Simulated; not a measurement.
System: SrOs₃S, space group Pm-3m (No. 221), 5 atoms in the cell.

Space group Pm-3m (No. 221). a = 4.086 Å, b = 4.086 Å, c = 4.086 Å, α = 90.00°, β = 90.00°, γ = 90.00°
| atom | site | symmetry | x | y | z |
| --- | --- | --- | --- | --- | --- |
| Sr | 1a | m-3m | 0.0000 | 0.0000 | 0.0000 |
| S | 1b | m-3m | 0.5000 | 0.5000 | 0.5000 |
| Os | 3c | 4/mm.m | 0.0000 | 0.5000 | 0.5000 |

Computed with an electronic-structure code: DFT with r2SCAN, PAW plane waves, no spin polarisation, 6×6×6 k mesh, 500 eV cutoff, Methfessel-Paxton smearing of 0.033 eV.

What does the calculation give for the electronic structure? The path is Γ–X–M–Γ–R–X–R–M.

A metal: 4 bands cross the Fermi level along this path. Bands cross the Fermi level on every line of the path. At M the nearest levels lie 0.42 eV below and 0.94 eV above the Fermi level. The density of states at the Fermi level is about 1.4 per eV and cell (mean within 0.25 eV), or 0.28 per atom.

The structure was built from a prototype or by substitution, so it need not be a known phase. The cell is at 86 GPa in this functional. Spin-orbit coupling is left out, which matters for Os.

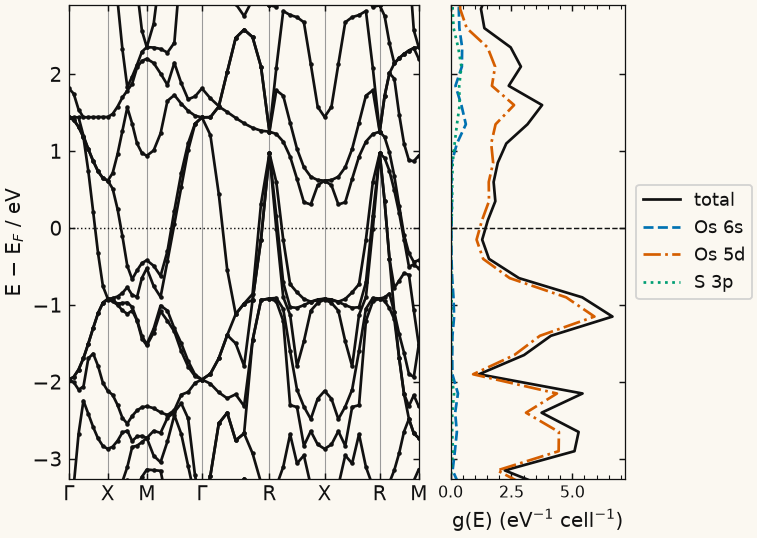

Band structure and density of states. Energies are counted from the Fermi level. The path runs straight from each named point to the next. The partial curves are projected on Löwdin-orthogonalised atomic shells.

Cost: the run behind this (5 atoms in its input) took 1.8 min (wall time) on one thread (processor not recorded). Command: `dft run input.yaml --threads 1 --pin off --max-ram 2560MiB --backend cpu --events-out ev --progress --plain --runs-dir out`. The program was a development build.
